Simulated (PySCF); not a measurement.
## SiH$_{3}$F: geometry relaxation

- system: SiH$_{3}$F
- method: PBE0-D3(BJ)/ma-def2-SVP geometry optimisation, gas phase (PySCF 2.14.0)

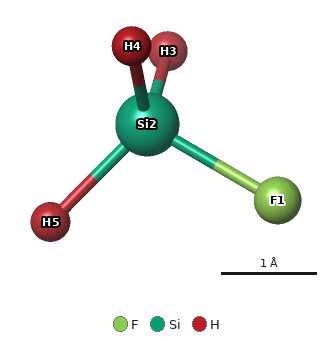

Figure 1. The structure as given in the input (ball-and-stick view, seen at a tilt; atoms are numbered from 1 in the order of the input). Bond lengths as drawn: F–Si 1.61 Å and H–Si 1.45 Å.

Input file
```
{"job": {"xc": "PBE0", "basis": "ma-def2-SVP", "d3": "d3bj", "grid": 1, "kind": "geom"}, "charge": 0, "multiplicity": 1}
F      1.221631    -0.153498     0.394410
Si    -0.358872     0.060712     0.208719
H     -0.818546    -1.114148    -0.514349
H     -0.486267     1.294636    -0.550133
H     -0.890277     0.153068     1.559341
```

The first line tells a small driver script what to run in PySCF; the rest is the geometry in Å.

Machine: 1 CPU thread, shared host.

Launch command:
```bash
OMP_NUM_THREADS=1 python <driver script> task.json out
```

Log
```
step   0  E = -390.78982365  max force = 0.025434
step   1  E = -390.79281439  max force = 0.003391
step   2  E = -390.79285664  max force = 0.000362
step   3  E = -390.79285707  max force = 0.000067
optimisation converged
```

Trajectory as extended XYZ (Å, eV, eV/Å), 4 frames, from step=0 to step=3
```
5
Properties=species:S:1:pos:R:3:forces:R:3 step=0 energy=-10633.93274
F     1.2216   -0.1535    0.3944    1.3079  -0.1841   0.1592
Si   -0.3589    0.0607    0.2087   -0.0365   0.0086  -0.0023
H    -0.8185   -1.1141   -0.5143   -0.4599  -0.4639  -0.3417
H    -0.4863    1.2946   -0.5501   -0.3228   0.5621  -0.3541
H    -0.8903    0.1531    1.5593   -0.4887   0.0772   0.5390
5
Properties=species:S:1:pos:R:3:forces:R:3 step=1 energy=-10634.01413
F     1.3016   -0.1681    0.4075   -0.1744   0.0219  -0.0213
Si   -0.3139    0.0549    0.2139    0.0366  -0.0049   0.0058
H    -0.8610   -1.1145   -0.5258    0.0431  -0.0134   0.0013
H    -0.5249    1.3088   -0.5592    0.0513   0.0018   0.0005
H    -0.9346    0.1604    1.5621    0.0433  -0.0054   0.0136
5
Properties=species:S:1:pos:R:3:forces:R:3 step=2 energy=-10634.01528
F     1.2909   -0.1705    0.4072   -0.0186  -0.0011  -0.0010
Si   -0.3199    0.0559    0.2132    0.0050  -0.0007   0.0004
H    -0.8586   -1.1171   -0.5268    0.0036   0.0017   0.0006
H    -0.5141    1.3116   -0.5608    0.0055  -0.0009   0.0010
H    -0.9306    0.1614    1.5658    0.0046   0.0010  -0.0011
5
Properties=species:S:1:pos:R:3:forces:R:3 step=3 energy=-10634.01529
F     1.2889   -0.1749    0.4083    0.0016  -0.0034   0.0007
Si   -0.3205    0.0561    0.2131   -0.0006   0.0003   0.0000
H    -0.8608   -1.1157   -0.5273   -0.0015   0.0015   0.0000
H    -0.5093    1.3124   -0.5611    0.0012   0.0005   0.0000
H    -0.9307    0.1635    1.5656   -0.0007   0.0012  -0.0007
```

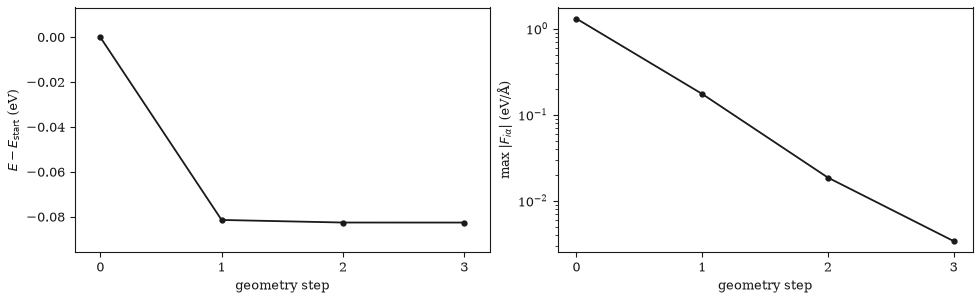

Figure 2. Progress of the relaxation, step by step (steps are counted from 0).

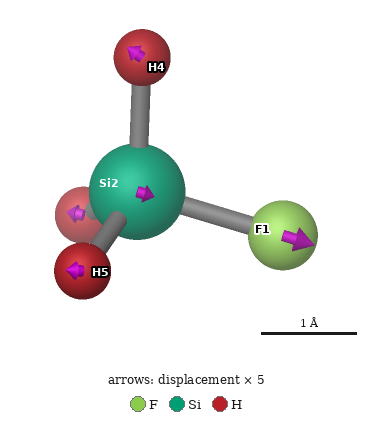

Figure 3. The starting structure with the displacements as pink arrows, magnified 5 times (ball-and-stick view, seen on its broad side). The two geometries are laid on each other by the best rigid fit. After 3 geometry steps the energy has fallen by 0.083 eV. The largest force component goes from 1.3 to 0.0034 eV/Å. F1 moves most after the best rigid fit: 0.071 Å. By element the largest moves are F 0.071 Å, H 0.040 Å, Si 0.039 Å. Distances before and after: Si2–H3 1.454 → 1.488 Å, F1–Si2 1.606 → 1.638 Å. Among the angles that change: F1–Si2–H3 105.1° → 107.8°, H3–Si2–H4 113.5° → 111.1°. (Atoms are counted from 1 in the order of the input.)

Results in brief

| quantity | value |
| --- | --- |
| outcome | converged |
| total energy | −390.792857 hartree |
| dipole moment | 1.77 D |
| point group | C3v |
| wall time | 1.6 s |
| peak memory | 0.34 GiB |

Hardware used: one thread of Intel Xeon 6975P-C. The machine was shared with other jobs.
